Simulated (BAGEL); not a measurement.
# A workflow on [CSO3F3]− (SMILES [O-]S(=O)(=O)C(F)(F)F)

Wanted: the energy (HF/def2-SVP), then a single-point energy (NEVPT2(2,2)/def2-SVP) of [CSO3F3]−. 

Program for the calculation: BAGEL 1.2.2.

1 further run of the same task is left out (set aside as unsound or not needed).

### 1 Starting point

The species is [CSO3F3]− (8 atoms), meant as a singlet with charge -1. SMILES: `[O-]S(=O)(=O)C(F)(F)F`. The S2–O4 distance was set to 2.315 Å, away from the relaxed value.

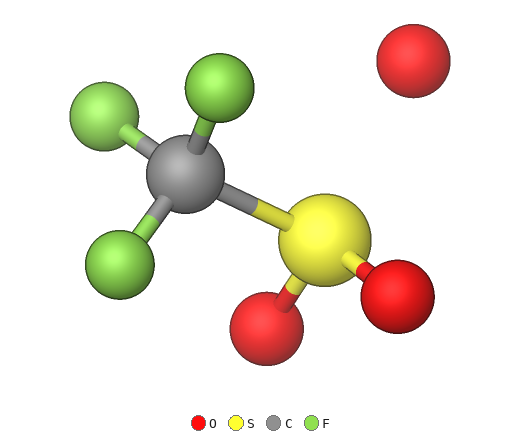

Viewed from a chosen angle; oxygen red, sulfur yellow, carbon grey, fluorine green.

### 2 A single-point energy at HF/def2-SVP (density fitting with svp-jkfit) (run 1)

File input.json:

```json
{ "bagel": [

{
  "title": "molecule",
  "basis": "svp",
  "df_basis": "svp-jkfit",
  "angstrom": true,
  "geometry": [
    { "atom": "O", "xyz": [   -0.655314,   -1.691206,    1.372239 ] },
    { "atom": "S", "xyz": [    0.311306,   -0.752576,    0.845489 ] },
    { "atom": "O", "xyz": [    1.418916,   -0.440156,    1.722099 ] },
    { "atom": "O", "xyz": [    0.853150,   -1.026290,   -1.388190 ] },
    { "atom": "C", "xyz": [   -0.644064,    0.835484,    0.830909 ] },
    { "atom": "F", "xyz": [   -1.057524,    1.182224,    2.058969 ] },
    { "atom": "F", "xyz": [    0.089236,    1.856584,    0.362999 ] },
    { "atom": "F", "xyz": [   -1.738064,    0.754474,    0.058959 ] }
  ]
},
{
  "title": "hf",
  "charge": -1
},
{
  "title": "print",
  "file": "orbitals.molden",
  "orbitals": true
}

]}
```

On the command line:

```bash
$ BAGEL_NUM_THREADS=1 BAGEL input.json > input.out
```

Log:

```text
* using 1 threads per process

  ===============================================================
  ===============================================================

  *** Geometry ***

  { "atom" : "O", "xyz" : [     -1.238364,     -3.195916,      2.593156 ] },
  { "atom" : "S", "xyz" : [      0.588283,     -1.422163,      1.597743 ] },
  { "atom" : "O", "xyz" : [      2.681363,     -0.831774,      3.254295 ] },
  { "atom" : "O", "xyz" : [      1.612220,     -1.939407,     -2.623299 ] },
  { "atom" : "C", "xyz" : [     -1.217105,      1.578836,      1.570190 ] },
  { "atom" : "F", "xyz" : [     -1.998431,      2.234080,      3.890888 ] },
  { "atom" : "F", "xyz" : [      0.168632,      3.508435,      0.685969 ] },
  { "atom" : "F", "xyz" : [     -3.284465,      1.425749,      0.111416 ] },

  Number of auxiliary basis functions:      665

  Since a DF basis is specified, we compute 2- and 3-index integrals:
    o Being stored without compression. Storage requirement is 0.072 GB

  Number of basis functions:      116
  Number of electrons      :       73

    * METHOD: MOLECULE                             0.35

  *** RHF ***

  === Nuclear Repulsion ===
   523.9311397213

      * DIIS with orbital gradients will be used.

  === RHF iteration (svp) ===
      0       -956.50395014          0.02793258           0.16
      1       -953.42213941          0.05380156           0.16
      2       -957.27903930          0.01062068           0.15
      3       -957.46228539          0.00440695           0.14
      4       -957.50587690          0.00167341           0.14
      5       -957.51754160          0.00079397           0.15
      6       -957.51996058          0.00022248           0.15
      7       -957.52006220          0.00010458           0.14
      8       -957.52009142          0.00003422           0.15
      9       -957.52009561          0.00002090           0.15
     10       -957.52009752          0.00001553           0.14
     11       -957.52009911          0.00001294           0.14
     12       -957.52010130          0.00000990           0.14
     13       -957.52010321          0.00000606           0.15
     14       -957.52010389          0.00000297           0.15
     15       -957.52010402          0.00000131           0.15
     16       -957.52010402          0.00000068           0.15
     17       -957.52010402          0.00000033           0.14
     18       -957.52010402          0.00000016           0.14
     19       -957.52010402          0.00000010           0.15
     20       -957.52010402          0.00000008           0.14
     21       -957.52010402          0.00000007           0.14
     22       -957.52010402          0.00000006           0.14
     23       -957.52010402          0.00000004           0.14
     24       -957.52010402          0.00000002           0.14
     25       -957.52010402          0.00000001           0.15
     26       -957.52010402          0.00000001           0.14
    * SCF iteration converged.

    * Permanent dipole moment:
           (    0.885291,    -1.447633,    -0.072210) a.u.

    * METHOD: HF                                   4.19

    * METHOD: PRINT                                0.02

  ===============================================================
```

Wall time 4.8 s (1 thread of AMD EPYC 9R45 (Zen 5), shared host); peak memory 0.25 GiB.

### 3 A single-point energy at NEVPT2(2,2)/def2-SVP (density fitting with svp-jkfit) (run 2)

File job.json:

```json
{ "bagel": [

{
  "title": "molecule",
  "basis": "svp",
  "df_basis": "svp-jkfit",
  "angstrom": "true",
  "geometry": [
    { "atom": "O", "xyz": [   -0.655314,   -1.691206,    1.372239 ] },
    { "atom": "S", "xyz": [    0.311306,   -0.752576,    0.845489 ] },
    { "atom": "O", "xyz": [    1.418916,   -0.440156,    1.722099 ] },
    { "atom": "O", "xyz": [    0.853150,   -1.026290,   -1.388190 ] },
    { "atom": "C", "xyz": [   -0.644064,    0.835484,    0.830909 ] },
    { "atom": "F", "xyz": [   -1.057524,    1.182224,    2.058969 ] },
    { "atom": "F", "xyz": [    0.089236,    1.856584,    0.362999 ] },
    { "atom": "F", "xyz": [   -1.738064,    0.754474,    0.058959 ] }
  ]
},
{
  "title": "hf",
  "charge": -1
},
{
  "title": "casscf",
  "nstate": 1,
  "nact": 2,
  "nclosed": 36,
  "charge": -1,
  "nspin": 0,
  "active": [30, 38],
  "maxiter": 200,
  "natocc": "true"
},
{
  "title": "nevpt2",
  "nstate": 1,
  "nact": 2,
  "nclosed": 36,
  "charge": -1,
  "nspin": 0,
  "active": [30, 38],
  "maxiter": 200,
  "natocc": "true",
  "ncore": 12
},
{
  "title": "print",
  "file": "orbitals.molden",
  "orbitals": "true"
}

]}
```

On the command line:

```bash
$ BAGEL_NUM_THREADS=1 BAGEL job.json > job.out
```

Log:

```text
* using 1 threads per process

  ===============================================================
  ===============================================================

  *** Geometry ***

  { "atom" : "O", "xyz" : [     -1.238364,     -3.195916,      2.593156 ] },
  { "atom" : "S", "xyz" : [      0.588283,     -1.422163,      1.597743 ] },
  { "atom" : "O", "xyz" : [      2.681363,     -0.831774,      3.254295 ] },
  { "atom" : "O", "xyz" : [      1.612220,     -1.939407,     -2.623299 ] },
  { "atom" : "C", "xyz" : [     -1.217105,      1.578836,      1.570190 ] },
  { "atom" : "F", "xyz" : [     -1.998431,      2.234080,      3.890888 ] },
  { "atom" : "F", "xyz" : [      0.168632,      3.508435,      0.685969 ] },
  { "atom" : "F", "xyz" : [     -3.284465,      1.425749,      0.111416 ] },

  Number of auxiliary basis functions:      665

  Since a DF basis is specified, we compute 2- and 3-index integrals:
    o Being stored without compression. Storage requirement is 0.072 GB

  Number of basis functions:      116
  Number of electrons      :       73

    * METHOD: MOLECULE                             0.34

  *** RHF ***

  === Nuclear Repulsion ===
   523.9311397213

      * DIIS with orbital gradients will be used.

  === RHF iteration (svp) ===
      0       -956.50395014          0.02793258           0.16
      1       -953.42213941          0.05380156           0.15
      2       -957.27903930          0.01062068           0.14
      3       -957.46228539          0.00440695           0.14
      4       -957.50587690          0.00167341           0.15
      5       -957.51754160          0.00079397           0.15
      6       -957.51996058          0.00022248           0.15
      7       -957.52006220          0.00010458           0.15
      8       -957.52009142          0.00003422           0.15
      9       -957.52009561          0.00002090           0.15
     10       -957.52009752          0.00001553           0.15
     11       -957.52009911          0.00001294           0.14
     12       -957.52010130          0.00000990           0.14
     13       -957.52010321          0.00000606           0.14
     14       -957.52010389          0.00000297           0.14
     15       -957.52010402          0.00000131           0.15
     16       -957.52010402          0.00000068           0.15
     17       -957.52010402          0.00000033           0.15
     18       -957.52010402          0.00000016           0.15
     19       -957.52010402          0.00000010           0.15
     20       -957.52010402          0.00000008           0.15
     21       -957.52010402          0.00000007           0.15
     22       -957.52010402          0.00000006           0.15
     23       -957.52010402          0.00000004           0.15
     24       -957.52010402          0.00000002           0.15
     25       -957.52010402          0.00000001           0.14
     26       -957.52010402          0.00000001           0.14
    * SCF iteration converged.

    * Permanent dipole moment:
           (    0.885291,    -1.447633,    -0.072210) a.u.

    * METHOD: HF                                   4.25

  ---------------------------
      CASSCF calculation
  ---------------------------

    ==== Active orbitals : =====
         Orbital 30
         Orbital 38
    ============================

    * nstate   :      1
    * nclosed  :     36
    * nact     :      2
    * nvirt    :     78
  === CASSCF iteration (svp) ===

    * Using the second-order algorithm

      0  0      -957.52037351     5.84e-05      0.03

      1  0      -957.52613253     9.24e-04      0.76

      2  0      -957.53995503     1.15e-03      0.79

      3  0      -957.54846301     1.41e-03      1.00

      4  0      -957.55094776     1.15e-03      0.96

      5  0      -957.55183393     7.37e-04      0.97

      6  0      -957.55212728     4.30e-04      0.95

      7  0      -957.55221854     2.39e-04      1.03

      8  0      -957.55224587     1.31e-04      1.03

      9  0      -957.55225389     7.06e-05      1.03

     10  0      -957.55225621     3.80e-05      1.10

     11  0      -957.55225688     2.04e-05      1.09

     12  0      -957.55225708     1.09e-05      1.12

     13  0      -957.55225713     5.85e-06      1.09

     14  0      -957.55225715     3.13e-06      1.11

     15  0      -957.55225715     1.68e-06      1.05

     16  0      -957.55225715     8.98e-07      1.05

     17  0      -957.55225715     4.80e-07      1.00

     18  0      -957.55225715     2.57e-07      0.96

     19  0      -957.55225715     1.38e-07      0.89

     20  0      -957.55225715     7.36e-08      0.90

     21  0      -957.55225715     3.94e-08      0.84

     22  0      -957.55225715     2.11e-08      0.84

     23  0      -957.55225715     1.13e-08      0.67

     24  0      -957.55225715     6.04e-09      0.68

    * Second-order optimization converged. *

     guess   0:   closed 1.                   open ..

  === FCI iteration ===

      0  0      -957.50907331     8.46e-02      0.00
      1  0      -957.54553689     2.41e-02      0.00
      2  0 *    -957.55225715     1.82e-16      0.00

     * ci vector, state   0, <S^2> = 0.0000
       2.     0.9666393217
       .2    -0.2561414097

    * METHOD: CASSCF                              23.27

    * freezing 12 orbitals

  === DF-NEVPT2 calculation ===

    * 3-index integral transformation done
    * assembly done

      NEVPT2 correlation energy:   -1.3287739737      0.46

          (+0)     -1.1777598488
          (+0)'    -0.0359641174
          (+1)     -0.0399788832
          (+1)'    -0.0000000000
          (+2)     -0.0026829237
          (-1)     -0.0688704130
          (-1)'     0.0000000000
          (-2)     -0.0035177876

      NEVPT2 total energy:       -958.8810311278

    * METHOD: NEVPT2                               0.75

    * METHOD: PRINT                                0.02

  ===============================================================
```

It took 29 s on 1 thread of AMD EPYC 9R45 (Zen 5), shared host; peak memory 0.27 GiB.

### 4 What came out

```
                                                                 quantity          value
                                         run 1, HF/def2-SVP: total energy  -957.52010 Eh
                                          run 1, HF/def2-SVP: HOMO energy       -5.49 eV
                                          run 1, HF/def2-SVP: LUMO energy        6.85 eV
run 1, HF/def2-SVP: HOMO–LUMO gap (to an unbound level, set by the basis)       12.34 eV
                                run 2, NEVPT2(2,2)/def2-SVP: total energy  -958.88103 Eh
```
